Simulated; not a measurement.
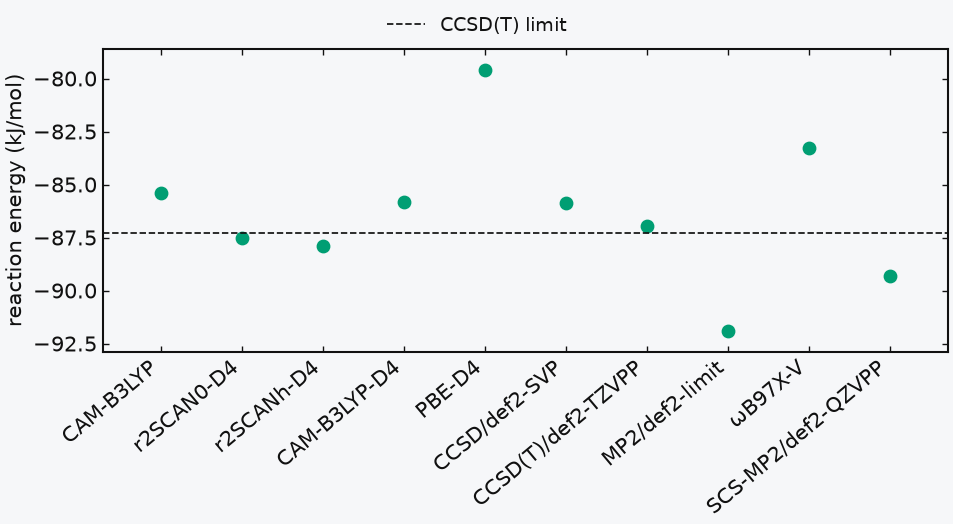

Electronic reaction energy of GaSi₂H₇ ([SiH3][SiH2][GaH2]) + CH₆NP (CNP) → GaPH₄ ([PH2][GaH2]) + CH₉NSi₂ (CN[SiH2][SiH3]) (SMILES in brackets) at several levels (functionals in def2-TZVPP unless a basis is named), isolated molecules at PBE0-D4 triple-zeta geometries, minima by their frequencies, no zero-point or thermal terms. The line is frozen-core CCSD(T) at the basis limit (MP2 extrapolated from triple and quadruple zeta, plus CCSD(T) less MP2 in a smaller set). No dispersion term is added to CAM-B3LYP. The distance of CCSD/def2-SVP, CCSD(T)/def2-TZVPP and SCS-MP2/def2-QZVPP to the limit includes basis error.

Question: What do zero-point energy and temperature add?

Answer: Zero-point change −1.8 kJ/mol; at 298.15 K and 1 bar the CCSD(T) limit plus thermal terms gives an enthalpy of reaction of −88.9 and a free energy of −87.9 kJ/mol (harmonic PBE0-D4 modes, ideal gas).

Question: Which level comes closest to the line (CCSD(T) limit), and which misses most?

Answer: Closest r2SCAN0-D4 (−87.5 kJ/mol), against −87.3 kJ/mol; farthest PBE-D4 (−79.6 kJ/mol).

Known limits of this run: no scalar relativity up to krypton; outer-core shells are correlated without core-valence functions, which makes the correlated values less sure; one conformer of each flexible molecule.
